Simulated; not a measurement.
# CH₅BOZn: geometry optimisation

Aim: relax CH₅BOZn at this level.

Program: an electronic-structure code. Level of theory: RKS PBE0-D4/def2-SVP. These are calculated values, not measurements.

## Step 1: The system as given

SMILES `C[BH][Zn][OH]`, 9 atoms, charge 0, spin multiplicity 1.

Atoms are counted from 1 here; the program's logs count them from 0.

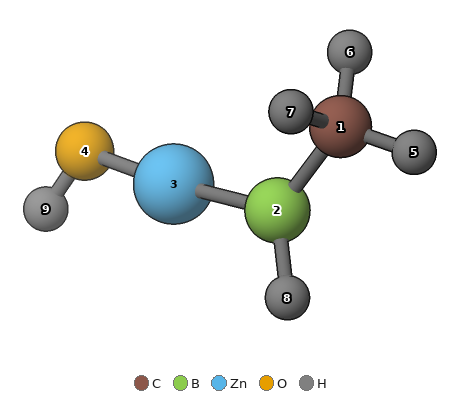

As it starts; carbon brown, boron green, zinc blue, oxygen amber, hydrogen grey; atoms are numbered from 1 in the order of the file.

Geometry (Å):

| atom | x (Å) | y (Å) | z (Å) |
| --- | --- | --- | --- |
| C1 | 0.0318 | 0.7912 | -1.4801 |
| B2 | -0.1535 | -0.4713 | -0.5790 |
| Zn3 | -0.0799 | -0.4747 | 1.4567 |
| O4 | -0.0046 | -0.3470 | 3.2475 |
| H5 | -0.4554 | 0.7368 | -2.4764 |
| H6 | -0.1375 | 1.7842 | -1.0207 |
| H7 | 1.1333 | 0.7364 | -1.6949 |
| H8 | -0.2731 | -1.5467 | -1.1527 |
| H9 | -0.0610 | -1.2088 | 3.6995 |

## Step 2: Relaxation

Contents of input.yaml:

```yaml
crystal:
  periodic: [false, false, false]
  atoms:
    - { symbol: C, position_ang: [0.031801, 0.791233, -1.480052] }
    - { symbol: B, position_ang: [-0.153493, -0.471332, -0.578987] }
    - { symbol: Zn, position_ang: [-0.07994, -0.474704, 1.456737] }
    - { symbol: O, position_ang: [-0.004622, -0.347016, 3.247515] }
    - { symbol: H, position_ang: [-0.455385, 0.736776, -2.476367] }
    - { symbol: H, position_ang: [-0.137488, 1.784235, -1.0207] }
    - { symbol: H, position_ang: [1.133278, 0.736369, -1.694904] }
    - { symbol: H, position_ang: [-0.273124, -1.546723, -1.152743] }
    - { symbol: H, position_ang: [-0.061027, -1.208839, 3.699521] }
basis:
  gaussian: { orbitals: def2-SVP }
hamiltonian:
  xc: pbe0
  dispersion: d4
output:
  forces: true
relax:
  f_tol: 0.003
  max_steps: 120
```

Run with:

```
$ dft run input.yaml --threads 1 --pin off --max-ram 2560MiB --backend cpu --events-out ev --progress --plain --runs-dir out
```

Output (excerpt; [...] marks lines left out):

```text
Warning: RAYON_NUM_THREADS=1 ignored (pool sized by the plan → 1); use --threads N
[...]
Functional definition: PBE0
[...]
1055 factors; integrals over basis functions are off by at most 4.1e-4 eV
[...]
mean field -52240.04183351 eV, -1919.7861278093 hartree, gradient 3.0e-5 eV, S^2 0.000000; 0 other end points of the search recorded, 0 dependent functions left out
[...]
reference -52240.04186807 eV, -1919.7861290793 hartree; 27, 27 occupied and 71, 71 virtual orbitals, 1055 factors
relax step   1: F+E_penalty+E_count = -52240.14930085 eV  Δ(F+E_penalty+E_count) = +0.000e0 eV  max|allowed force component| = 6.395e-1 eV/Å  Δτ_max = 0.0000 Å  (27 SCF iters, accepted)
[...]
relax step   7: F+E_penalty+E_count = -52240.16303972 eV  Δ(F+E_penalty+E_count) = -1.503e-5 eV  max|allowed force component| = 1.435e-2 eV/Å  Δτ_max = 0.0024 Å  (25 SCF iters, accepted)
[...]
relax step   8: F+E_penalty+E_count = -52240.16305333 eV  Δ(F+E_penalty+E_count) = -1.362e-5 eV  max|allowed force component| = 2.708e-3 eV/Å  Δτ_max = 0.0028 Å  (21 SCF iters, accepted)
1055 factors; integrals over basis functions are off by at most 4.0e-4 eV
[...]
mean field -52240.05574387 eV, -1919.7866390055 hartree, gradient 7.7e-5 eV, S^2 0.000000; 1 other end points of the search recorded, 0 dependent functions left out
[...]
reference -52240.05577837 eV, -1919.7866402736 hartree; 27, 27 occupied and 71, 71 virtual orbitals, 1055 factors
Total energy: -52240.16308784 eV, -1919.7905838238 hartree
Atom 0 at     0.037629     0.791757    -1.486313 Å, force     0.000384    -0.001021     0.000344 eV/Å
Atom 1 at    -0.147981    -0.466623    -0.585369 Å, force    -0.000684    -0.002254    -0.000353 eV/Å
Atom 2 at    -0.078990    -0.475675     1.465052 Å, force     0.000124    -0.000614    -0.002012 eV/Å
Atom 3 at    -0.010970    -0.369572     3.243297 Å, force     0.000048    -0.001605     0.002708 eV/Å
Atom 4 at    -0.466083     0.737764    -2.464743 Å, force     0.000760     0.000985     0.001571 eV/Å
Atom 5 at    -0.129719     1.774774    -1.024805 Å, force    -0.000124    -0.000127    -0.001705 eV/Å
Atom 6 at     1.126286     0.737369    -1.716775 Å, force    -0.000800     0.000537     0.000215 eV/Å
Atom 7 at    -0.264278    -1.532978    -1.160477 Å, force     0.000194     0.001894     0.000204 eV/Å
Atom 8 at    -0.065894    -1.196817     3.730153 Å, force     0.000098     0.002205    -0.000972 eV/Å
Dipole moment:     0.015036    -0.178215    -0.355947 e Å
```

Run time: 35 s. Hardware: 1 thread of Arm Neoverse V2, shared host; peak memory 0.21 GiB.

Step by step: (the energy doesn't fall at every step)

| step | energy from step 1 (eV) | largest force component (eV/Å) |
| --- | --- | --- |
| 1 | 0.0000 | 0.6395 |
| 2 | -0.0108 | 0.2004 |
| 3 | -0.0128 | 0.0783 |
| 4 | -0.0060 | 0.2980 |
| 5 | -0.0133 | 0.0382 |
| 6 | -0.0137 | 0.0153 |
| 7 | -0.0137 | 0.0143 |
| 8 | -0.0138 | 0.0027 |

Bond lengths before and after, largest changes first:

| bond | before (Å) | after (Å) | change (Å) |
| --- | --- | --- | --- |
| B2–Zn3 | 2.037 | 2.052 | +0.015 |
| Zn3–O4 | 1.797 | 1.783 | -0.014 |
| O4–H9 | 0.975 | 0.961 | -0.013 |
| C1–H7 | 1.124 | 1.114 | -0.009 |
| C1–H5 | 1.110 | 1.102 | -0.009 |
| C1–H6 | 1.107 | 1.099 | -0.008 |
| B2–H8 | 1.225 | 1.217 | -0.008 |
| C1–B2 | 1.562 | 1.559 | -0.003 |

## Step 3: Summary of results

```
             quantity      value
        energy gained  0.0138 eV
root mean square move    0.019 Å
        dipole moment     1.91 D
```

Bond lengths: C1–B2 1.559 Å, C1–H5 1.102 Å, C1–H6 1.099 Å, C1–H7 1.114 Å, B2–Zn3 2.052 Å, B2–H8 1.217 Å, Zn3–O4 1.783 Å, O4–H9 0.961 Å. Angles: B2–C1–H5 114.8°, B2–C1–H6 117.5°, B2–C1–H7 101.3°, H5–C1–H6 110.3°, H5–C1–H7 105.1°, H6–C1–H7 106.2°, C1–B2–Zn3 125.3°, C1–B2–H8 116.5°, Zn3–B2–H8 118.1°, B2–Zn3–O4 176.3°, Zn3–O4–H9 116.9°. No frequencies were computed here.
